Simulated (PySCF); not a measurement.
Geometry relaxation, with input and output: SiPNH6

- system: SiPNH6, SMILES N[SiH2]P
- method: PBE0-D3(BJ)/def2-SVP geometry optimisation, gas phase (PySCF 2.14.0)

It belongs to a series of runs on one base structure; here: H on Si replaced by PH2.

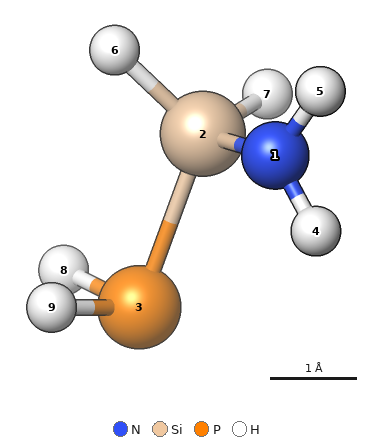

**Figure 1.** The input geometry (ball-and-stick view, seen at a tilt; atoms are numbered from 1 in the order of the input). Bond lengths as drawn: H–N 1.02 Å, H–P 1.40 to 1.41 Å, H–Si 1.47 Å, N–Si 1.69 Å and P–Si 2.23 Å.

Summary

| quantity | value |
| --- | --- |
| outcome | converged |
| total energy | −688.670464 hartree |
| dipole moment | 1.42 D |
| point group | C1 |
| hardware | 1 CPU thread, shared host |
| wall time | 14 s |
| peak memory | 0.34 GiB |

The input
```
{"job": {"xc": "PBE0", "basis": "def2-SVP", "d3": "d3bj", "grid": 1, "shake": 0.01, "kind": "geom"}, "charge": 0, "multiplicity": 1}
N     -1.348640     0.699350    -0.074030
Si    -0.233440    -0.466350     0.414150
P      1.531660    -0.063080    -0.894300
H     -1.360810     1.017790    -1.046060
H     -2.299740     0.712620     0.300380
H     -0.017270    -0.235450     1.846380
H     -0.590170    -1.871890     0.201030
H      2.414030    -0.879380    -0.175100
H      1.962190     1.069240    -0.178940
```

The first line tells a small driver script what to run in PySCF; the rest is the geometry in Å.

Launch command:
```bash
OMP_NUM_THREADS=1 python <driver script> task.json out
```

Log
```
step   0  E = -688.66590792  max force = 0.028505
step   1  E = -688.66998509  max force = 0.006251
step   2  E = -688.67018903  max force = 0.000609
step   3  E = -688.67025185  max force = 0.001443
step   4  E = -688.67033665  max force = 0.002251
step   5  E = -688.67040696  max force = 0.001930
step   6  E = -688.67045115  max force = 0.000820
step   7  E = -688.67046439  max force = 0.000162
optimisation converged
```

Trajectory as extended XYZ (Å, eV, eV/Å), 8 frames, from step=0 to step=7
```
9
Properties=species:S:1:pos:R:3:forces:R:3 step=0 energy=-18739.55386
N    -1.3486    0.6994   -0.0740   -1.4658   1.0762  -0.8442
Si   -0.2334   -0.4663    0.4142    0.6628  -0.1033   0.2039
P     1.5317   -0.0631   -0.8943    0.0451   0.0427  -0.5786
H    -1.3608    1.0178   -1.0461    0.0013  -0.1785   0.3406
H    -2.2997    0.7126    0.3004    0.3513   0.0480  -0.0488
H    -0.0173   -0.2354    1.8464    0.1867  -0.1536   0.5910
H    -0.5902   -1.8719    0.2010   -0.1331  -0.6877  -0.0507
H     2.4140   -0.8794   -0.1751    0.3401  -0.5379   0.2109
H     1.9622    1.0692   -0.1789    0.0115   0.4942   0.1759
9
Properties=species:S:1:pos:R:3:forces:R:3 step=1 energy=-18739.66481
N    -1.4073    0.7335   -0.1101    0.2296  -0.1014   0.3214
Si   -0.2162   -0.4162    0.4068   -0.0266  -0.1364  -0.0008
P     1.5817   -0.0491   -0.9139    0.1399   0.0807   0.0895
H    -1.5354    0.8661   -1.1008   -0.0656   0.0366  -0.3155
H    -2.2949    0.7728    0.3739   -0.1178   0.0460   0.0594
H     0.0608   -0.2293    1.8649   -0.0647   0.0728  -0.0191
H    -0.5776   -1.8692    0.2359    0.0389   0.0456  -0.0208
H     2.4441   -0.9319   -0.1860   -0.1016   0.0050  -0.0450
H     2.0028    1.1059   -0.1783   -0.0321  -0.0491  -0.0693
9
Properties=species:S:1:pos:R:3:forces:R:3 step=2 energy=-18739.67035
N    -1.4033    0.7286   -0.1078    0.0142  -0.0191  -0.0154
Si   -0.2137   -0.4223    0.4039   -0.0119  -0.0241  -0.0021
P     1.5880   -0.0444   -0.9114    0.0137   0.0216   0.0198
H    -1.5370    0.8642   -1.1051   -0.0276  -0.0138   0.0313
H    -2.2909    0.7788    0.3816    0.0138   0.0303  -0.0061
H     0.0428   -0.2198    1.8625   -0.0248   0.0252   0.0050
H    -0.5643   -1.8744    0.2293    0.0300   0.0024  -0.0199
H     2.4303   -0.9374   -0.1805   -0.0098  -0.0163  -0.0079
H     2.0059    1.1093   -0.1800    0.0023  -0.0063  -0.0048
9
Properties=species:S:1:pos:R:3:forces:R:3 step=3 energy=-18739.67206
N    -1.4046    0.7255   -0.1106   -0.0239  -0.0085  -0.0742
Si   -0.2132   -0.4229    0.4007   -0.0009   0.0265   0.0104
P     1.5939   -0.0405   -0.9068   -0.0263   0.0049  -0.0026
H    -1.5477    0.8562   -1.1078   -0.0132  -0.0181   0.0502
H    -2.2883    0.7877    0.3849    0.0323   0.0180   0.0053
H     0.0284   -0.2101    1.8604   -0.0102  -0.0023   0.0052
H    -0.5495   -1.8768    0.2221    0.0138  -0.0107  -0.0134
H     2.4249   -0.9450   -0.1788    0.0125  -0.0132   0.0033
H     2.0142    1.1084   -0.1716    0.0158   0.0034   0.0158
9
Properties=species:S:1:pos:R:3:forces:R:3 step=4 energy=-18739.67437
N    -1.4103    0.7195   -0.1222   -0.0520   0.0004  -0.1157
Si   -0.2132   -0.4193    0.3948    0.0125   0.0664   0.0191
P     1.6050   -0.0301   -0.8949   -0.0481  -0.0039  -0.0177
H    -1.5753    0.8322   -1.1183    0.0071  -0.0181   0.0485
H    -2.2820    0.8079    0.3902    0.0411   0.0014   0.0238
H     0.0018   -0.1933    1.8569    0.0037  -0.0296   0.0032
H    -0.5232   -1.8776    0.2089   -0.0104  -0.0169   0.0004
H     2.4175   -0.9602   -0.1786    0.0250  -0.0047   0.0094
H     2.0376    1.1033   -0.1444    0.0212   0.0050   0.0289
9
Properties=species:S:1:pos:R:3:forces:R:3 step=5 energy=-18739.67628
N    -1.4174    0.7128   -0.1404   -0.0525   0.0054  -0.0993
Si   -0.2138   -0.4121    0.3887    0.0188   0.0604   0.0158
P     1.6173   -0.0161   -0.8796   -0.0375  -0.0039  -0.0183
H    -1.6082    0.7991   -1.1339    0.0159  -0.0112   0.0252
H    -2.2718    0.8324    0.3936    0.0332  -0.0071   0.0291
H    -0.0259   -0.1778    1.8531    0.0103  -0.0341   0.0021
H    -0.5010   -1.8745    0.1973   -0.0245  -0.0129   0.0106
H     2.4118   -0.9757   -0.1815    0.0225   0.0016   0.0082
H     2.0669    1.0942   -0.1047    0.0138   0.0018   0.0265
9
Properties=species:S:1:pos:R:3:forces:R:3 step=6 energy=-18739.67749
N    -1.4223    0.7086   -0.1587   -0.0248   0.0067  -0.0422
Si   -0.2148   -0.4049    0.3839    0.0115   0.0204   0.0040
P     1.6269   -0.0048   -0.8663   -0.0093  -0.0001  -0.0083
H    -1.6324    0.7710   -1.1492    0.0102  -0.0031   0.0010
H    -2.2606    0.8534    0.3935    0.0136  -0.0048   0.0175
H    -0.0444   -0.1693    1.8501    0.0076  -0.0174   0.0006
H    -0.4940   -1.8696    0.1920   -0.0196  -0.0033   0.0111
H     2.4109   -0.9859   -0.1855    0.0095   0.0032   0.0036
H     2.0887    1.0839   -0.0673    0.0012  -0.0015   0.0127
9
Properties=species:S:1:pos:R:3:forces:R:3 step=7 energy=-18739.67785
N    -1.4222    0.7090   -0.1673    0.0018   0.0055  -0.0017
Si   -0.2157   -0.4027    0.3818    0.0013  -0.0083  -0.0029
P     1.6305   -0.0027   -0.8613    0.0055   0.0015  -0.0005
H    -1.6374    0.7630   -1.1569    0.0010   0.0002  -0.0066
H    -2.2544    0.8624    0.3913   -0.0003   0.0009   0.0037
H    -0.0480   -0.1689    1.8485    0.0013  -0.0013  -0.0001
H    -0.5010   -1.8671    0.1932   -0.0063   0.0020   0.0047
H     2.4133   -0.9888   -0.1855   -0.0002   0.0011   0.0009
H     2.0928    1.0783   -0.0514   -0.0040  -0.0015   0.0025
```

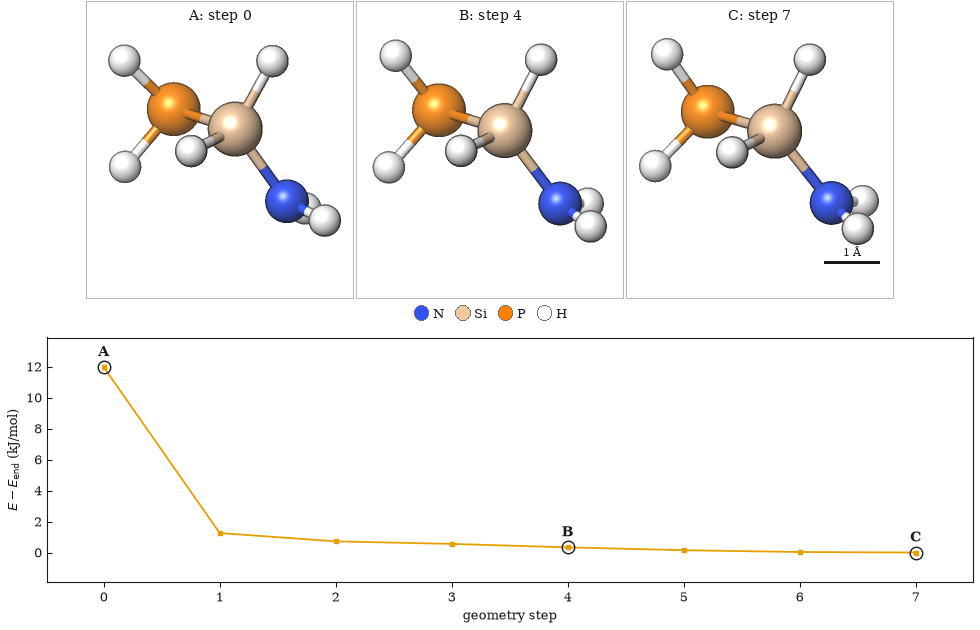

**Figure 2.** Frames of the relaxation (ball-and-stick view, seen at a tilt) above the curves, on which the letters mark them (steps are counted from 0).

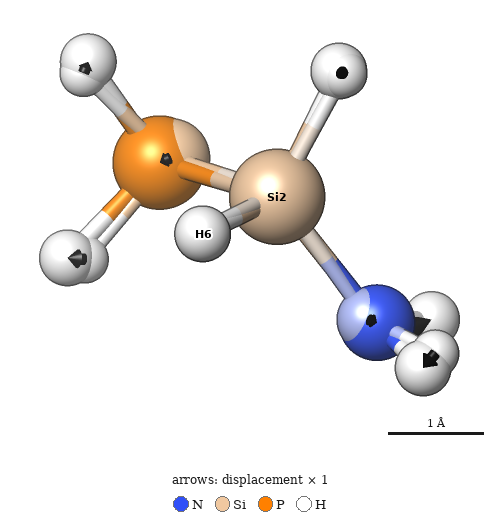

**Figure 3.** Start (faint) and end (solid) with the displacements as black arrows, at true length (ball-and-stick view, seen at a tilt). The two geometries are laid on each other by the best rigid fit. The atom that moves furthest after the best rigid fit is H4 (0.36 Å). Largest moves by element: H 0.36 Å, P 0.12 Å, N 0.10 Å, Si 0.07 Å. Among the contacts that change: N1–Si2 1.685 → 1.730 Å, Si2–H7 1.466 → 1.504 Å, P3–H8 1.401 → 1.429 Å, Si2–H6 1.467 → 1.495 Å. Among the angles that change: H8–P3–H9 90.9° → 94.4°, N1–Si2–P3 103.2° → 106.3°. The energy falls by 12.0 kJ/mol in 7 geometry steps. Largest force component: 1.5 eV/Å at the start, 0.0083 eV/Å at the end. (Atoms are counted from 1 in the order of the input.)

Hardware used: one thread of Arm Neoverse V1. The machine was shared with other jobs.
